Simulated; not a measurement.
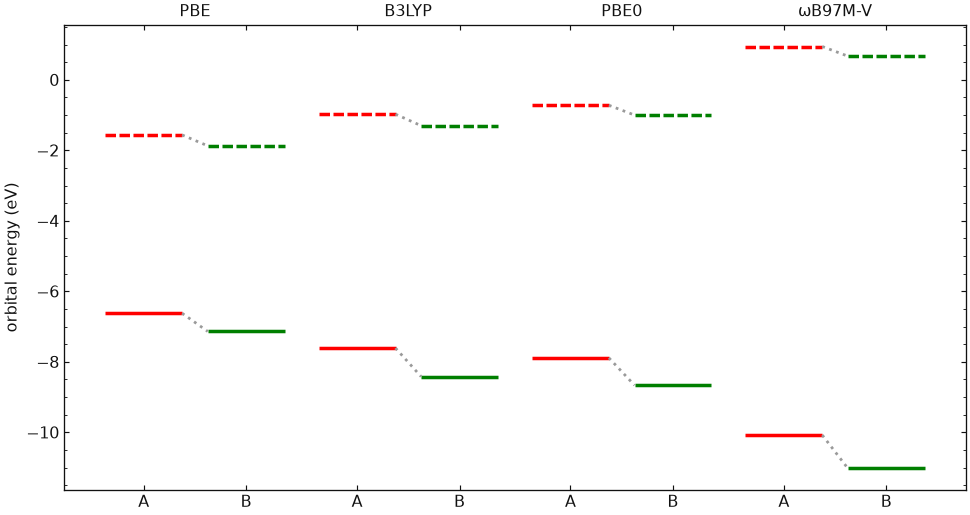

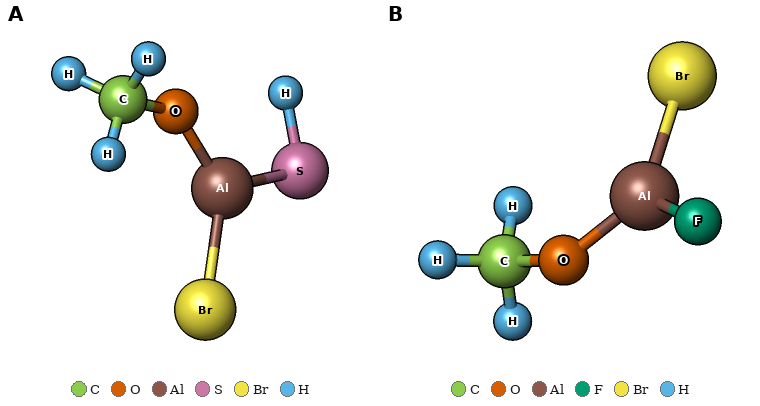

One change: A, CH₄AlBrOS (SMILES C[O][Al]([SH])[Br]), becomes B, CH₃AlBrFO (SMILES C[O][Al]([F])[Br]). SH on Al is replaced by F. HOMO (solid) and LUMO (dashed) computed in def2-TZVPP at PBE0-D4/def2-TZVP geometries, both minima by their frequencies, gas phase. Empty levels above zero depend strongly on the basis.

What does the change do to HOMO and LUMO?

Answer. PBE: the HOMO falls by 0.52 eV, the LUMO falls by 0.31 eV, and the separation goes from 5.06 to 5.27 eV. B3LYP: the HOMO falls by 0.81 eV, the LUMO falls by 0.33 eV, and the separation goes from 6.64 to 7.12 eV. PBE0: the HOMO falls by 0.78 eV, the LUMO falls by 0.28 eV, and the separation goes from 7.17 to 7.66 eV. ωB97M-V: the HOMO falls by 0.95 eV, the LUMO falls by 0.27 eV, and the separation goes from 11.02 to 11.69 eV.

Do the functionals agree on the effect?

Answer. They agree on the direction for both levels; the HOMO shift lies between −0.95 and −0.52 eV and the LUMO shift between −0.33 and −0.27 eV, while the separations themselves differ by up to 6.4 eV between functionals.

Known limits of this run: one conformer of each flexible molecule.
